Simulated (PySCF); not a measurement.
# Ways to converge the SCF of LiSn⁻

The same problem is solved with other solver options, one edit a run.

Program: PySCF 2.14.0. Level of theory: method and basis as typed in the scripts. These are calculated values, not measurements.

7 further runs of the same task are left out: 1 for a known fault of the program, 6 that didn't finish.

### 1 Where the work starts

LiSn⁻: 2 atoms, charge -1, spin multiplicity 1.

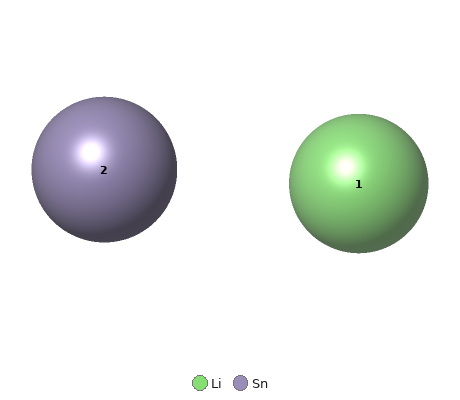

Start geometry, drawn with lithium green, tin purple; atoms are numbered from 1 in the order of the file.

### 2 Base script

File input.py:

```python
from pyscf import gto, dft

mol = gto.M(
    atom='Li 0 0 0; Sn 0 0 2.735',
    basis='lanl2dz',
    ecp={'Sn': 'lanl2dz'},
    charge=-1,
    spin=0,
    symmetry=True,
    verbose=3,
)
mf = dft.UKS(mol, xc='hse06')
mf.kernel()
mf.mulliken_pop()
mf.dip_moment()
print('orbital energies (hartree):', [e[max(0, n-3):n+3].round(4) for e, n in zip(mf.mo_energy, mol.nelec)])
```

On the command line:

```console
OMP_NUM_THREADS=1 python input.py
```

Its log is not repeated here.

In short: E(SCF) = -10.842542 Eh.

The bond length is a typed value, not an optimised one. The dipole of an ion depends on the origin.

### 3 Initial guess sap

Run 1 changes initial guess: minao → sap.

Changes to input.py since step 2:

```diff
@@ -12,2 +12,3 @@
 mf = dft.UKS(mol, xc='hse06')
+mf.init_guess = 'sap'
 mf.kernel()
```

On the command line:

```console
OMP_NUM_THREADS=1 python input.py
```

The log of the run:

```text
Found SAP basis sapgrasplarge

WARN: SAP basis coefficients must be equal or closeto total electronic charge: -53.0 !≃ 8
Check fails with value 45.0

converged SCF energy = -10.8425420854938  <S^2> = 1.4246382e-12  2S+1 = 1
 ** Mulliken pop       alpha | beta **
pop of  0 Li 1s        0.99910 | 0.99910
pop of  0 Li 2s        0.18448 | 0.18448
pop of  0 Li 3s        0.21474 | 0.21474
pop of  0 Li 2px       0.08163 | 0.08163
pop of  0 Li 2py       0.00000 | 0.00000
pop of  0 Li 2pz       0.04213 | 0.04213
pop of  0 Li 3px       0.17065 | 0.17065
pop of  0 Li 3py       0.00000 | 0.00000
pop of  0 Li 3pz       0.04502 | 0.04502
pop of  1 Sn 5s        0.23398 | 0.23398
pop of  1 Sn 6s        0.70905 | 0.70905
pop of  1 Sn 5px       0.29194 | 0.29194
pop of  1 Sn 5py       0.00000 | 0.00000
pop of  1 Sn 5pz       0.24706 | 0.24706
pop of  1 Sn 6px       0.45577 | 0.45577
pop of  1 Sn 6py       0.00000 | 0.00000
pop of  1 Sn 6pz       0.32445 | 0.32445
In total             4.00000 | 4.00000
 ** Mulliken atomic charges   ( Nelec_alpha | Nelec_beta ) **
charge of  0Li =     -0.47550  (     1.73775      1.73775 )
charge of  1Sn =     -0.52450  (     2.26225      2.26225 )

WARN: System has nonzero charge -1; the dipole moment is origin-dependent.
Location of origin: [0. 0. 0.]

Dipole moment(X, Y, Z, Debye):  0.00000,  0.00000, -8.90657
orbital energies (hartree): [array([-0.2025,  0.014 ,  0.042 ,  0.042 ,  0.0639,  0.1109]), array([-0.2025,  0.014 ,  0.042 ,  0.042 ,  0.0639,  0.1109])]
```

It took 2.7 s on 1 thread of Arm Neoverse V1, shared host.

Outcome: E(SCF) = -10.842542 Eh (no change).

### 4 Smearing width 0.01 hartree

Run 2 changes smearing width: none → 0.01 hartree.

Changes to input.py since step 2:

```diff
@@ -1,2 +1,2 @@
-from pyscf import gto, dft
+from pyscf import gto, dft, scf
 
@@ -12,2 +12,3 @@
 mf = dft.UKS(mol, xc='hse06')
+mf = scf.addons.smearing_(mf, sigma=0.01, method='fermi')
 mf.kernel()
```

On the command line:

```console
OMP_NUM_THREADS=1 python input.py
```

The log of the run:

```text
converged SCF energy = -10.8327300525964  <S^2> = 2.1316282e-14  2S+1 = 1
 ** Mulliken pop       alpha | beta **
pop of  0 Li 1s        0.99903 | 0.99903
pop of  0 Li 2s        0.16765 | 0.16765
pop of  0 Li 3s        0.23077 | 0.23070
pop of  0 Li 2px       0.03526 | 0.03526
pop of  0 Li 2py       0.03526 | 0.03526
pop of  0 Li 2pz       0.05843 | 0.05844
pop of  0 Li 3px       0.07430 | 0.07430
pop of  0 Li 3py       0.07430 | 0.07430
pop of  0 Li 3pz       0.05766 | 0.05764
pop of  1 Sn 5s        0.23372 | 0.23372
pop of  1 Sn 6s        0.70858 | 0.70858
pop of  1 Sn 5px       0.14428 | 0.14430
pop of  1 Sn 5py       0.14428 | 0.14430
pop of  1 Sn 5pz       0.24870 | 0.24874
pop of  1 Sn 6px       0.23063 | 0.23067
pop of  1 Sn 6py       0.23063 | 0.23067
pop of  1 Sn 6pz       0.32646 | 0.32650
In total             3.99994 | 4.00006
 ** Mulliken atomic charges   ( Nelec_alpha | Nelec_beta ) **
charge of  0Li =     -0.46523  (     1.73266      1.73257 )
charge of  1Sn =     -0.53477  (     2.26728      2.26749 )

WARN: System has nonzero charge -1; the dipole moment is origin-dependent.
Location of origin: [0. 0. 0.]

Dipole moment(X, Y, Z, Debye):  0.00000,  0.00000, -8.16122
orbital energies (hartree): [array([-0.2076,  0.0109,  0.0389,  0.0389,  0.0611,  0.1073]), array([-0.2076,  0.0109,  0.0389,  0.0389,  0.0611,  0.1073])]
```

Wall time 3 s (1 thread of Arm Neoverse V1, shared host).

Outcome: E(SCF) = -10.832730 Eh (+0.2670 eV from the base).

The energy is that at the smeared occupations, without the entropy term.

### 5 Side by side

```tsv
run	E(SCF) (hartree)	from base (eV)
base	-10.842542	0
initial guess sap	-10.842542	0.0000
smearing width 0.01 hartree	-10.832730	+0.2670
```

Wall time on 1 thread of Arm Neoverse V1, shared host, start-up included: base 2.1 s; initial guess sap 2.7 s; smearing width 0.01 hartree 3 s.

**Reading.** With initial guess sap the SCF ends at the base energy.
